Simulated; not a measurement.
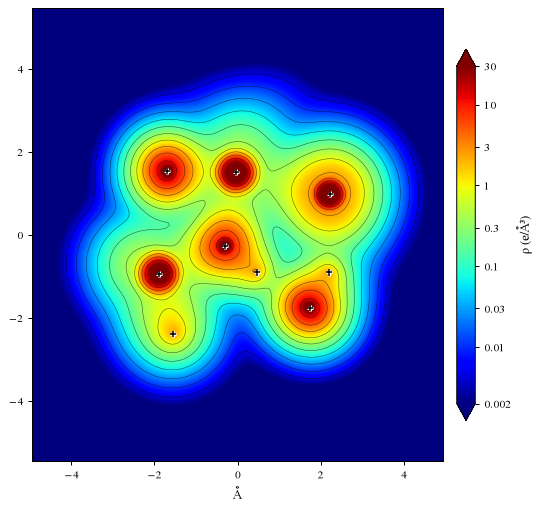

The electron density on a plane through atoms (crosses mark nuclei in the plane).

The calculation used an electronic-structure code, RKS PBE0-D4/def2-TZVPP.

Candidates:
A. ClH11O4Si4
B. CH7ClF2OSi2···HF
C. F2H7NOSi2···HF

Q: Which candidate gave the map?

A: Candidate B: CH7ClF2OSi2···HF on the plane of atoms O2, Si1 and Cl8, which holds Si, O, F, H and Cl. F10···H9 (1.54 Å): the density falls to about 0.42 e/Å³ on the way: a closed-shell contact with the geometry of a hydrogen bond. Si–O (1.74 Å): the density is about 0.96 e/Å³ at the midpoint.

Timing: 3 timed runs behind this (PBE0-D4/def2-TZVPP) took 4.5 to 10 s of wall time each, on one NVIDIA H100 GPU, with 4 threads of AMD EPYC 7R13. Shared hosts and GPUs; development build.
